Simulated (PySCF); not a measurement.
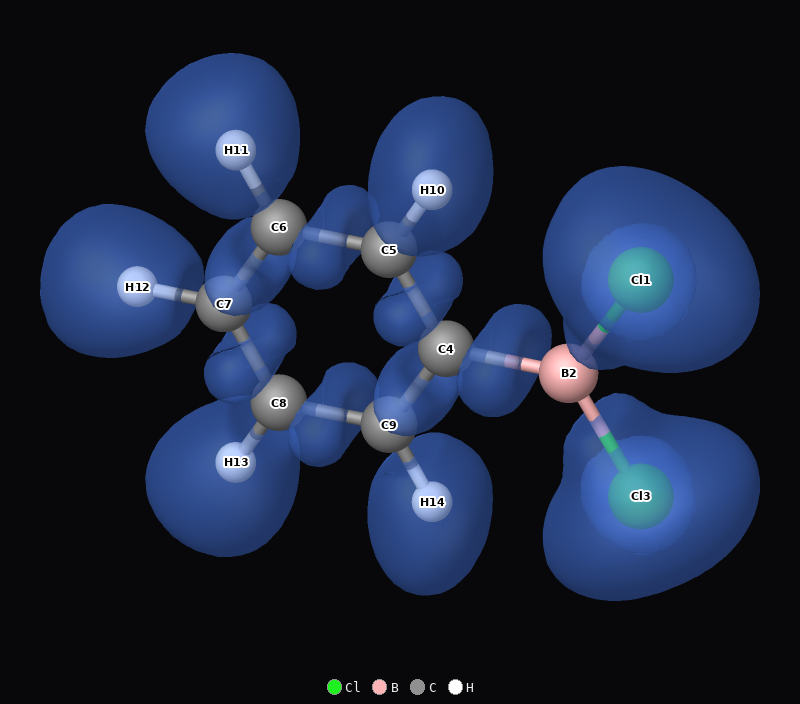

C6H5BCl2 (phenyldichloroborane). Isosurface of the electron localisation function at 0.75 (blue), seen at a tilt. Only the valence region is drawn (cores and ρ < 0.01 e/Å³ removed).

Geometry: PBE0-D3(BJ)/def2-SVP.

These are results of PySCF 2.14.0, PBE0/pcSseg-1, SCF density, in a chloroform solvent model, non-relativistic, not measurements.

```
atom    x (Å)    y (Å)    z (Å)
  Cl   3.3821   1.1746  -0.5270
   B   2.3695  -0.1088   0.1180
  Cl   3.1842  -1.4764   0.8623
   C   0.8262  -0.0385   0.0385
   C   0.1818   1.0586  -0.5627
   C  -1.2055   1.1247  -0.6330
   C  -1.9780   0.0916  -0.1007
   C  -1.3608  -1.0060   0.5001
   C   0.0268  -1.0691   0.5676
   H   0.7867   1.8680  -0.9785
   H  -1.6892   1.9838  -1.1033
   H  -3.0684   0.1425  -0.1542
   H  -1.9660  -1.8143   0.9168
   H   0.5097  -1.9289   1.0379
```

Where are the electrons localised?

Answer. At this value the surface marks out one region between bonded B–C atoms (shared pairs), six regions between bonded C–C atoms (shared pairs), five regions around hydrogen nuclei and two regions on Cl in which the atom's valence shell and bonds are merged.

Values along some short contacts:
C–C (1.39 Å): the ELF peaks at about 0.95 between the atoms; localised, covalent bonding. C–B (1.55 Å): the ELF peaks at about 1 between the atoms (a covalent bond).

Run time: the PBE0/pcSseg-1 NMR shielding run behind this (14 atoms in its input) took 35 s of wall time on one thread of Arm Neoverse V1, with a peak memory of 1 GiB. The host was shared with other jobs, which can slow a run.
